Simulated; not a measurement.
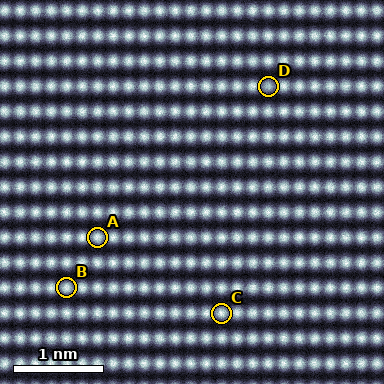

Dark-field STEM-like image of Cm (P6_3/mmc, No. 194) along [210]. Simulated incoherent Z contrast: every atom adds Z^1.7 spread by a probe of 1.10 Å full width; channelling and multiple scattering are left out. The display is stretched by a gamma of 0.65; percentages refer to the linear signal. Shot noise was added.

The sample is 4 repeats (24.3 Å) thick. One point defect was put into the perfect crystal, without relaxing the atoms around it. Brightness is counted from the darkest point of the image. Host structure: the end point of a relaxation at fixed volume with the program, DFT PBE, spin-orbit coupling, plane waves, PAW.

> Which ringed column holds the defect, and does it scatter more or less than its equals?

D; it scatters less. The column holds 4 atoms (Cm) through the sample, and one Cm atom is missing, so its peak drops to about 75 % of that of its equals.

A run of the PBE fixed-volume relaxation with spin-orbit coupling behind this (4 atoms in its input) took 1.7 min (wall time) on 8 threads of Intel Xeon Platinum 8259CL (Skylake/Cascade Lake), with a peak memory of 3.2 GiB. The host was shared, so the time is rough. The program was a development build.
